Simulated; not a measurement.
# H₃S+ (triplet): inputs that go wrong at distance S1–H3 = 2.785 Å

3 inputs are run for H₃S+ (triplet) as typed; the log has to tell whether the result can be used and what must change.

The runs use an electronic-structure code, Gaussian basis; the settings change from run to run.

14 further runs of the same task are left out: 7 that didn't finish, 7 set aside as unsound or not needed.

## (1) The geometry

The geometry derives from a PBE0/def2-TZVP stationary point (not a proven minimum). One bond is set to the value named and the two fragments are kept rigid.

4 atoms, charge 1, spin multiplicity 3.

Atoms are counted from 1 here; the program's logs count them from 0.

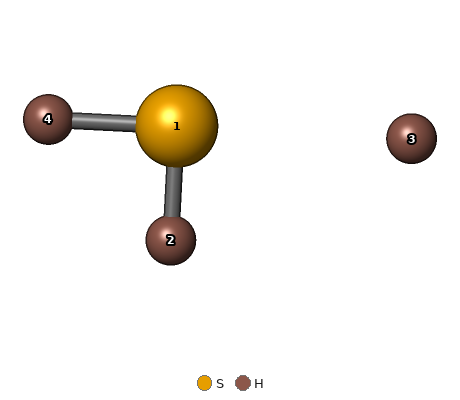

The structure; sulfur amber, hydrogen brown; atoms are numbered from 1 in the order of the file.

## (2) Input 1

The input, in.yaml:

```yaml
crystal:
  periodic: [false, false, false]
  atoms:
    - {symbol: S, position_ang: [0.000000, -0.039150, -0.036334]}
    - {symbol: H, position_ang: [0.000000, 1.318330, -0.036334]}
    - {symbol: H, position_ang: [0.000000, -0.035648, 2.748664]}
    - {symbol: H, position_ang: [0.000000, -0.037239, -1.556461]}
basis:
  gaussian: {orbitals: 6-31G}
total_charge: 1
magnetization: {spin_polarized: false, initial_magnetization: 2}
hamiltonian: {xc: r2scan}
correlation: {method: sc_nevpt2, electrons: valence, active_space: {window: {electrons: 4, orbitals: 4}}}
accuracy: high
```

Run with:

```sh
dft run in.yaml --threads 1 --pin off --events-out ev --progress --plain --max-ram 2393MiB
```

What it wrote:

```text
Error: invalid value for `correlation.active_space`: it starts from restricted Hartree–Fock orbitals; set hamiltonian.xc: hf without magnetization.spin_polarized
```

Run time: 0.03 s. Hardware: 1 thread of Arm Neoverse V1, shared host.

What is wrong: The run was refused. An active space is asked on a functional's orbitals. Cure: start from Hartree-Fock.

## (3) Input 2

The input, in.yaml:

```yaml
crystal:
  periodic: [false, false, false]
  atoms:
    - {symbol: S, position_ang: [0.000000, -0.039150, -0.036334]}
    - {symbol: H, position_ang: [0.000000, 1.318330, -0.036334]}
    - {symbol: H, position_ang: [0.000000, -0.035648, 2.748664]}
    - {symbol: H, position_ang: [0.000000, -0.037239, -1.556461]}
basis:
  gaussian: {orbitals: 6-31G, point_charges: [{charge: -0.50, position_ang: [3.106, -0.155, -0.445]}]}
total_charge: 1
magnetization: {spin_polarized: false, initial_magnetization: 2}
correlation: {active_space: {window: {electrons: 4, orbitals: 4}, states: [{multiplicity: 3, weights: [1, 1]}], root: 2}}
scf: {lower_state_search: light}
```

Launched as before.

What it wrote:

```text
Error: the active space averages no state 2, counted from zero
```

Wall time 0.03 s (1 thread of Arm Neoverse V1, shared host).

What is wrong: The run was refused. The root asked for lies beyond the states averaged. To mend it, average more states or name a lower root.

## (4) Input 3

The input, in.yaml:

```yaml
crystal:
  periodic: [false, false, false]
  atoms:
    - {symbol: S, position_ang: [0.000000, -0.039150, -0.036334]}
    - {symbol: H, position_ang: [0.000000, 1.318330, -0.036334]}
    - {symbol: H, position_ang: [0.000000, -0.035648, 2.748664]}
    - {symbol: H, position_ang: [0.000000, -0.037239, -1.556461]}
basis:
  gaussian: {orbitals: def2-TZVP, fitting: {mean_field: def2-universal-jkfit}}
total_charge: 1
magnetization: {spin_polarized: false, initial_magnetization: 3}
hamiltonian: {xc: {name: B3LYP}}
correlation: {method: bccd, electrons: outside_noble_gas}
output: {forces: true}
```

Same command.

What it wrote:

```text
Error: a molecule whose nuclei and cores have a total charge of 19 cannot have a net charge of 1 together with 3 unpaired electrons
```

It took 0.03 s on 1 thread of Arm Neoverse V1, shared host.

**Diagnosis.** The run was refused. The number of unpaired electrons doesn't fit the electron count. Fix: make charge and initial_magnetization agree.

## (5) Summary

```
input              level    ended                                                            cause    time
    1  NEVPT2(4,4)/6-31G  refused              an active space is asked on a functional's orbitals  0.03 s
    2  CASSCF(4,4)/6-31G  refused               the root asked for lies beyond the states averaged  0.03 s
    3     BCCD/def2-TZVP  refused  the number of unpaired electrons doesn't fit the electron count  0.03 s
```

3 refused.
